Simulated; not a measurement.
# MnSb: a changed input and its effect

System: MnSb (Fm-3m, 2 atoms in the cell).
Method of run 1: DFT PBEsol, scalar-relativistic, plane waves, PAW, spin-polarised.

The structure was built on a prototype by a generator; it need not be a known phase. Text and figures count atoms from 1; the logs count them from 0 in places.

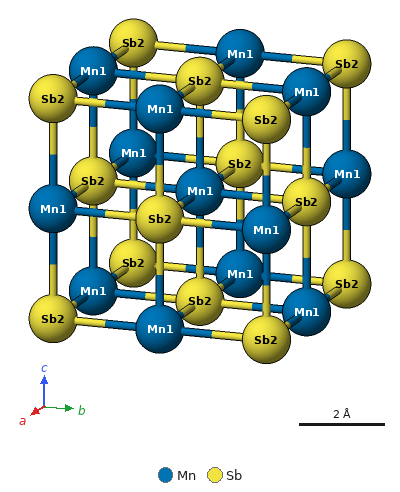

**Figure 1.** The structure as given in the input (ball-and-stick view of the cell 4 times as large as that of the calculation, set on its symmetry axes, seen slightly off an axis; atoms are numbered from 1 in the order of the input). An atom can appear more than once, as a periodic image.

## Input, run 1
```yaml
crystal:
  lattice:
    - [0.0, 2.6945992281, 2.6945992281]
    - [2.6945992281, 0.0, 2.6945992281]
    - [2.6945992281, 2.6945992281, 0.0]
  atoms:
    - { symbol: Mn, position: [0.5, 0.5, 0.5], spin: 3.69 }
    - { symbol: Sb, position: [0.0, 0.0, 0.0] }
basis:
  ecutwfc: 420
  ecutrho_ratio: 4
kpoints:
  mp_grid: { grid: [12, 12, 12] }
hamiltonian:
  xc: pbesol
scf:
  occupations: { method: gaussian, width: 0.05 }
output:
  forces: true
  stress: true
  eigenvalues: true
  populations: true
magnetization:
  spin_polarized: true
```

Launched with:
```bash
dft run input.yaml --threads 4 --pin off --max-ram 9216MiB --backend cpu --events-out ev --progress --plain --runs-dir out
```

Hardware: 4 threads of Arm Neoverse V2, 24 GiB of memory available, shared host.

## Output, shortened to warnings, some set-up lines, iterations and results (run 1)
```
Basis set: ecut = 420 eV, 749 PW (Γ), exchange–correlation on 54×54×54 points (8 copies of the dense FFT grid, shifted against one another)
Symmetry: 48 space group operations
k-points: 72 of 1728
Initial density: superposition of atomic densities (chi_scale 0.1, normalization cell)
[...]
SCF iter   1: F=—  HF=-10275.787048 eV  |F-HF|=—  |Δ(HF+E_count)|=         —  Δρ=1.98e-2 (↑1.43e-2 ↓1.98e-2)  dr2=8.71e-2  dr2_m=7.61e-2  M=3.725 μB ∫|m|=3.919 μB  β_m=0.30  …
SCF iter   2: F=—  HF=-10275.910491 eV  |F-HF|=—  |Δ(HF+E_count)|=   1.23e-1  Δρ=1.53e-2 (↑1.53e-2 ↓1.14e-2)  dr2=6.11e-2  dr2_m=4.67e-2  M=3.719 μB ∫|m|=3.928 μB  β_m=0.60  …
SCF iter   3: F=—  HF=-10276.188664 eV  |F-HF|=—  |Δ(HF+E_count)|=         —  Δρ=9.10e-3 (↑9.10e-3 ↓7.86e-3)  dr2=1.23e-1  dr2_m=3.05e-3  M=3.642 μB ∫|m|=3.883 μB  β_m=0.60  …
SCF iter   4: F=—  HF=-10276.341249 eV  |F-HF|=—  |Δ(HF+E_count)|=   1.53e-1  Δρ=6.01e-3 (↑4.12e-3 ↓6.01e-3)  dr2=3.39e-2  dr2_m=4.86e-3  M=3.596 μB ∫|m|=3.843 μB  β_m=0.76  …
SCF iter   5: F=—  HF=-10276.368057 eV  |F-HF|=—  |Δ(HF+E_count)|=   2.68e-2  Δρ=3.68e-3 (↑1.97e-3 ↓3.68e-3)  dr2=1.96e-2  dr2_m=3.67e-4  M=3.575 μB ∫|m|=3.823 μB  β_m=0.85  …
SCF iter   6: F=—  HF=-10276.359384 eV  |F-HF|=—  |Δ(HF+E_count)|=   8.67e-3  Δρ=4.54e-3 (↑4.54e-3 ↓4.31e-3)  dr2=2.47e-2  dr2_m=9.96e-5  M=3.565 μB ∫|m|=3.809 μB  β_m=0.77  …
SCF iter   7: F=—  HF=-10276.364034 eV  |F-HF|=—  |Δ(HF+E_count)|=   4.65e-3  Δρ=2.14e-3 (↑1.80e-3 ↓2.14e-3)  dr2=5.23e-3  dr2_m=3.17e-5  M=3.576 μB ∫|m|=3.821 μB  β_m=0.89  …
SCF iter   8: F=—  HF=-10276.365438 eV  |F-HF|=—  |Δ(HF+E_count)|=   1.40e-3  Δρ=7.24e-4 (↑4.54e-4 ↓7.24e-4)  dr2=4.88e-4  dr2_m=9.65e-6  M=3.584 μB ∫|m|=3.830 μB  β_m=0.94  …
SCF iter   9: F=—  HF=-10276.365504 eV  |F-HF|=—  |Δ(HF+E_count)|=   6.60e-5  Δρ=6.53e-5 (↑5.80e-5 ↓6.53e-5)  dr2=4.86e-6  dr2_m=5.77e-8  M=3.586 μB ∫|m|=3.832 μB  β_m=0.92  …
SCF iter  10: F=—  HF=-10276.365504 eV  |F-HF|=—  |Δ(HF+E_count)|=   1.86e-7  Δρ=4.33e-5 (↑1.11e-5 ↓4.33e-5)  dr2=1.33e-6  dr2_m=1.13e-7  M=3.587 μB ∫|m|=3.833 μB  β_m=0.96  …
SCF iter  11: F=—  HF=-10276.365505 eV  |F-HF|=—  |Δ(HF+E_count)|=   4.95e-7  Δρ=2.65e-5 (↑6.65e-6 ↓2.65e-5)  dr2=4.84e-7  dr2_m=4.15e-8  M=3.587 μB ∫|m|=3.833 μB  β_m=0.98  …
SCF iter  12: F=—  HF=-10276.365505 eV  |F-HF|=—  |Δ(HF+E_count)|=   2.91e-8  Δρ=2.19e-6 (↑1.16e-6 ↓2.19e-6)  dr2=4.36e-9  dr2_m=1.07e-10  M=3.587 μB ∫|m|=3.833 μB  β_m=0.99  …
SCF iter  13: F=-10276.365505 eV  HF=-10276.365505 eV  |F-HF|=1.61e-9  |Δ(HF+E_count)|=  1.78e-10  Δρ=1.34e-6 (↑6.73e-7 ↓1.34e-6)  dr2=1.82e-9  dr2_m=4.60e-11  M=3.587 μB …
SCF 1 converged in 13 iterations: F = -10276.365505 eV  dr2 = 1.82e-9
SCF converged after 13 iterations
Magnetization: 3.5865 μB (16.7933 up, 13.2067 down)
Absolute magnetization: 3.8383 μB (∫|ρ↑−ρ↓|, with the PAW one-centre terms)
Spin contamination: 0.1267 ħ² per cell (⟨S²⟩ above its minimum at these occupations)
Per-site moments (μB) at R_I (Å): [(3.4982258593974858, 1.11152218159125), (-0.06739796495265055, 1.11152218159125)]
Free energy (F): -10276.365505 eV
Harris-Foulkes:  -10276.365505 eV  (|F-HF|=1.61e-9)
Internal energy: -10276.363474 eV  (E = F + TS)
E sigma→0 (E₀):  -10276.364489 eV
Entropy (-TS):   -0.002030 eV (-1.015 meV/atom)
Fermi energy:    13.626039 eV
--- Per-component energies (eV) ---
  E_band       = -375.401010
  E_kinetic    = 513.665638
  E_local      = -3474.830626  (includes V_loc(G=0)·N_el)
  E_nonlocal   = 615.283697
  E_hartree    = 1506.899353
  E_xc         = -250.195047
  E_vxc        = -241.569833  (∫ρ·V_xc dr)
  E_paw        = -5776.190864  (= ΣΔE_a)
  E_vpaw       = -801.750452  (= ΣTr[D̂ρ^β])
  E_aug_tail   = -0.000012  (compensation charges beyond the density's cutoff)
  E_ewald      = -3411.497121
  E_core_change = 0.501507  (= ΣΔE_core)
  E_smearing   = -0.002030  (= −TS)
  E_closure    = -0.000000  (closes the sum)
  Σ components = -10276.365505   (vs F -10276.365505, Δ=0.00e0)
--- Forces (eV/Å), atoms counted from 1 ---
  atom   1  Mn     0.00000000    -0.00000000     0.00000000
  atom   2  Sb    -0.00000000     0.00000000     0.00000000
  max |Σ_I F_I| component: 1.28e-28 eV/Å
--- Stress (GPa, compression-positive) ---
        3.004679      -0.000000      -0.000000
       -0.000000       3.004679       0.000000
        0.000000       0.000000       3.004679
  P = ⅓ Tr σ = 3.0047 GPa (30.047 kbar)
--- Löwdin populations: 2 sites ---
  site symbol       q [e]    m [muB]
     0     Mn     14.3731     3.7029
     1     Sb     15.4724    -0.1295
  spilling = 0.005149 (of n_electrons = 30.000000)
```

The input of run 2 differs as follows (lines with − go, lines with + come):
```diff
-    - [0.0, 2.6945992281, 2.6945992281]
-    - [2.6945992281, 0.0, 2.6945992281]
-    - [2.6945992281, 2.6945992281, 0.0]
+    - [0.0, 2.6504923732, 2.6504923732]
+    - [2.6504923732, 0.0, 2.6504923732]
+    - [2.6504923732, 2.6504923732, 0.0]
-    - { symbol: Mn, position: [0.5, 0.5, 0.5], spin: 3.69 }
+    - { symbol: Mn, position: [0.5, 0.5, 0.5], spin: 3.5 }
```

Predict how the results change.

With the same functional and potentials, run 2 lies 30.8 meV per atom higher. The net moment of the cell goes from 3.59 to 3.45 μB. The pressure goes from 3.00 to 7.61 GPa. The volume per atom goes from 19.57 to 18.62 Å³. The SCF takes 12 iterations against 13. The plane waves at Γ go from 749 to 725.

## Output, shortened to warnings, some set-up lines, iterations and results (run 2)
```
Basis set: ecut = 420 eV, 725 PW (Γ), exchange–correlation on 54×54×54 points (8 copies of the dense FFT grid, shifted against one another)
Symmetry: 48 space group operations
k-points: 72 of 1728
Initial density: superposition of atomic densities (chi_scale 0.1, normalization cell)
[...]
SCF iter   1: F=—  HF=-10275.638276 eV  |F-HF|=—  |Δ(HF+E_count)|=         —  Δρ=2.38e-2 (↑1.59e-2 ↓2.38e-2)  dr2=1.13e-1  dr2_m=1.01e-1  M=3.584 μB ∫|m|=3.772 μB  β_m=0.30  …
SCF iter   2: F=—  HF=-10275.755143 eV  |F-HF|=—  |Δ(HF+E_count)|=   1.17e-1  Δρ=1.79e-2 (↑1.79e-2 ↓1.30e-2)  dr2=6.74e-2  dr2_m=6.37e-2  M=3.577 μB ∫|m|=3.782 μB  β_m=0.56  …
SCF iter   3: F=—  HF=-10276.055585 eV  |F-HF|=—  |Δ(HF+E_count)|=         —  Δρ=1.16e-2 (↑1.16e-2 ↓7.90e-3)  dr2=1.57e-1  dr2_m=4.80e-3  M=3.499 μB ∫|m|=3.732 μB  β_m=0.56  …
SCF iter   4: F=—  HF=-10276.259067 eV  |F-HF|=—  |Δ(HF+E_count)|=   2.03e-1  Δρ=6.29e-3 (↑4.28e-3 ↓6.29e-3)  dr2=4.87e-2  dr2_m=3.28e-3  M=3.461 μB ∫|m|=3.695 μB  β_m=0.73  …
SCF iter   5: F=—  HF=-10276.306790 eV  |F-HF|=—  |Δ(HF+E_count)|=   4.77e-2  Δρ=4.15e-3 (↑2.36e-3 ↓4.15e-3)  dr2=2.54e-2  dr2_m=4.27e-4  M=3.441 μB ∫|m|=3.676 μB  β_m=0.85  …
SCF iter   6: F=—  HF=-10276.295137 eV  |F-HF|=—  |Δ(HF+E_count)|=   1.17e-2  Δρ=6.54e-3 (↑6.54e-3 ↓4.38e-3)  dr2=3.59e-2  dr2_m=4.62e-4  M=3.420 μB ∫|m|=3.648 μB  β_m=0.79  …
SCF iter   7: F=—  HF=-10276.301864 eV  |F-HF|=—  |Δ(HF+E_count)|=   6.73e-3  Δρ=2.57e-3 (↑2.57e-3 ↓2.44e-3)  dr2=8.06e-3  dr2_m=2.28e-5  M=3.439 μB ∫|m|=3.666 μB  β_m=0.89  …
SCF iter   8: F=—  HF=-10276.303748 eV  |F-HF|=—  |Δ(HF+E_count)|=   1.88e-3  Δρ=8.57e-4 (↑6.84e-4 ↓8.57e-4)  dr2=8.05e-4  dr2_m=4.38e-6  M=3.451 μB ∫|m|=3.678 μB  β_m=0.95  …
SCF iter   9: F=—  HF=-10276.303882 eV  |F-HF|=—  |Δ(HF+E_count)|=   1.34e-4  Δρ=1.58e-4 (↑1.58e-4 ↓9.73e-5)  dr2=2.16e-5  dr2_m=3.72e-7  M=3.454 μB ∫|m|=3.682 μB  β_m=0.92  …
SCF iter  10: F=—  HF=-10276.303881 eV  |F-HF|=—  |Δ(HF+E_count)|=   5.47e-7  Δρ=6.34e-5 (↑2.17e-5 ↓6.34e-5)  dr2=1.29e-6  dr2_m=5.39e-7  M=3.455 μB ∫|m|=3.683 μB  β_m=0.96  …
SCF iter  11: F=—  HF=-10276.303882 eV  |F-HF|=—  |Δ(HF+E_count)|=   9.21e-7  Δρ=8.25e-6 (↑8.25e-6 ↓3.25e-6)  dr2=2.59e-8  dr2_m=6.71e-9  M=3.455 μB ∫|m|=3.683 μB  β_m=0.96  …
SCF iter  12: F=-10276.303882 eV  HF=-10276.303882 eV  |F-HF|=2.87e-9  |Δ(HF+E_count)|=  2.69e-10  Δρ=1.81e-6 (↑1.81e-6 ↓1.71e-6)  dr2=3.79e-9  dr2_m=6.21e-11  M=3.454 μB …
SCF 1 converged in 12 iterations: F = -10276.303882 eV  dr2 = 3.79e-9
SCF converged after 12 iterations
Magnetization: 3.4545 μB (16.7272 up, 13.2728 down)
Absolute magnetization: 3.6886 μB (∫|ρ↑−ρ↓|, with the PAW one-centre terms)
Spin contamination: 0.1150 ħ² per cell (⟨S²⟩ above its minimum at these occupations)
Per-site moments (μB) at R_I (Å): [(3.3538703812405686, 1.0933281039450002), (-0.058444437416881004, 1.0933281039450002)]
Free energy (F): -10276.303882 eV
Harris-Foulkes:  -10276.303882 eV  (|F-HF|=2.87e-9)
Internal energy: -10276.302061 eV  (E = F + TS)
E sigma→0 (E₀):  -10276.302972 eV
Entropy (-TS):   -0.001822 eV (-0.911 meV/atom)
Fermi energy:    14.458379 eV
--- Per-component energies (eV) ---
  E_band       = -350.497936
  E_kinetic    = 515.931909
  E_local      = -3387.623974  (includes V_loc(G=0)·N_el)
  E_nonlocal   = 615.123499
  E_hartree    = 1475.317274
  E_xc         = -251.125421
  E_vxc        = -242.808494  (∫ρ·V_xc dr)
  E_paw        = -5776.158984  (= ΣΔE_a)
  E_vpaw       = -801.751528  (= ΣTr[D̂ρ^β])
  E_aug_tail   = -0.000012  (compensation charges beyond the density's cutoff)
  E_ewald      = -3468.267860
  E_core_change = 0.501507  (= ΣΔE_core)
  E_smearing   = -0.001822  (= −TS)
  E_closure    = -0.000000  (closes the sum)
  Σ components = -10276.303882   (vs F -10276.303882, Δ=0.00e0)
--- Forces (eV/Å), atoms counted from 1 ---
  atom   1  Mn     0.00000000    -0.00000000    -0.00000000
  atom   2  Sb    -0.00000000     0.00000000     0.00000000
  max |Σ_I F_I| component: 1.66e-28 eV/Å
--- Stress (GPa, compression-positive) ---
        7.613759      -0.000000       0.000000
       -0.000000       7.613759       0.000000
       -0.000000       0.000000       7.613759
  P = ⅓ Tr σ = 7.6138 GPa (76.138 kbar)
--- Löwdin populations: 2 sites ---
  site symbol       q [e]    m [muB]
     0     Mn     14.4272     3.5599
     1     Sb     15.4136    -0.1154
  spilling = 0.005308 (of n_electrons = 30.000000)
```

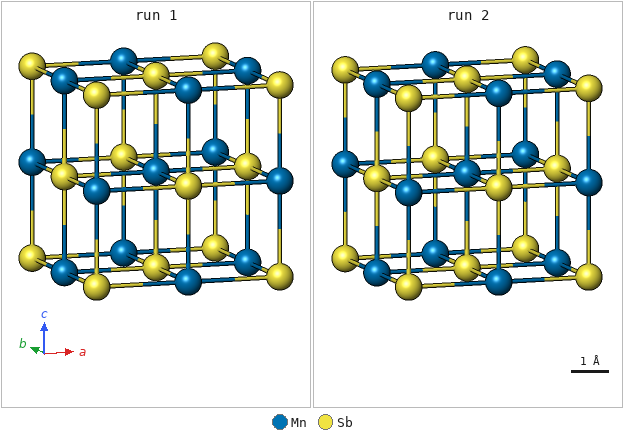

**Figure 2.** The two input geometries at one scale (ball-and-stick view of the cell 4 times as large as that of the calculation, set on its symmetry axes, seen slightly off an axis). The atoms keep their places relative to the cell (all moves are under 0.005 Å). The drawn cell changes as follows: a = b = c 5.389 → 5.301 Å (−1.6 %); the volume changes by −4.8 %. Among the contacts that change: Mn–Sb 2.695 → 2.650 Å.

## The two runs side by side

```tsv
quantity	run 1	run 2
outcome	converged	converged
free energy per atom (eV)	−5138.1828	−5138.1519
energy per atom, smearing taken to zero (eV)	−5138.1822	−5138.1515
gap on the mesh (eV)	0.00	0.00
net moment of the cell (μB)	3.59	3.45
absolute moment of the cell (μB)	3.84	3.69
pressure (GPa)	3.00	7.61
volume per atom (Å³)	19.57	18.62
largest force (eV/Å)	0.000	0.000
SCF iterations	13	12
irreducible k-points	72	72
plane waves at Γ	749	725
wall time (shared host)	3.4 s	3.3 s
```

For run 2: The cell is under a pressure of 7.6 GPa at this level, so it is not at its equilibrium volume.
